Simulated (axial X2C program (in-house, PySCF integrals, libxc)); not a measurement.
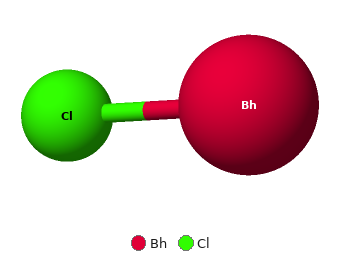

The molecule at the reference distance of 2.213 Å.

**BhCl⁺: relativistic diatomic calculation**

BhCl⁺, single determinant with Ω = 1/2 (not the lowest found). Level asked for: PBE0, two-component X2C with atomic mean-field Coulomb and Gaunt terms, Bh dyall-cv3z, Cl dyall-av3z (cores contracted) (axial X2C program (in-house, PySCF integrals, libxc)).

**What the run reported**

- outcome: not converged in a step after the SCF shown
- hardware: 1 thread of Intel Xeon (Granite Rapids), 64 GiB of memory available, shared host
- wall time: 7.7 s

**Diagnosis**

The SCF whose log is shown converged, but a later step did not. The run therefore gave no full result.

**Input file**
```
{"zs": [107, 17], "q": 1, "bas": ["dyall-cv3z", "dyall-av3z"], "levels": ["PBE0", "HF", "PW91"], "cc": true, "r0": 2.4, "thr": -1.0, "nmax": 90, "npts": 10, "nst": 2, "ntry": 6}
```

The line is the task of a batch: nuclear charges, charge, bases, the levels to run, a first guess of the distance and further settings. This report covers PBE0 with spin-orbit coupling. The log is that of the reference distance 2.213 Å.

The run was one of a batch that the task file lists, launched with:
```bash
python <driver script> task.json out
```

**Output**
```
two-component X2C + atomic mean field  PBE0
basis functions 283  fitting functions 1249  grid points 5081
iter        total energy     max residual
   1     -42166.998014008     1.38e+01
   2     -42172.400332824     5.57e-02
   3     -42172.360909845     9.69e-02
   4     -42172.461292795     6.64e-03
   5     -42172.462425212     3.10e-03
   6     -42172.462485404     9.53e-04
   7     -42172.462520097     5.35e-04
   8     -42172.462535714     2.04e-04
   9     -42172.462541180     1.12e-04
  10     -42172.462543298     2.88e-05
  11     -42172.462543480     1.47e-05
  12     -42172.462543516     4.03e-06
  13     -42172.462543518     1.35e-06
  14     -42172.462543519     2.49e-07
converged
one-electron -57636.98601678  Coulomb 15765.96680883  exact exchange -167.47640779  xc functional -516.10319199  nuclear repulsion 434.96310288  atomic mean-field constant -52.82683866
```

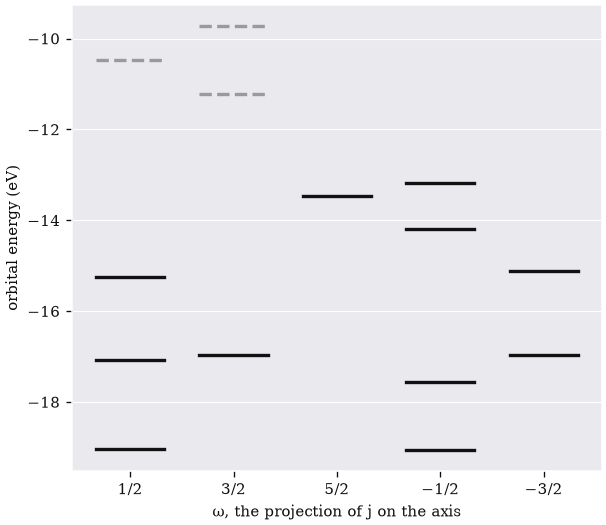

Orbital energies near the frontier at 2.21 Å, filled (solid) and empty (dashed). The highest filled spinor (−1/2; 55 % Bh s, 20 % Bh d) lies at −13.17 eV, the lowest empty one (3/2; 76 % Bh d, 15 % Cl p) at −11.21 eV.
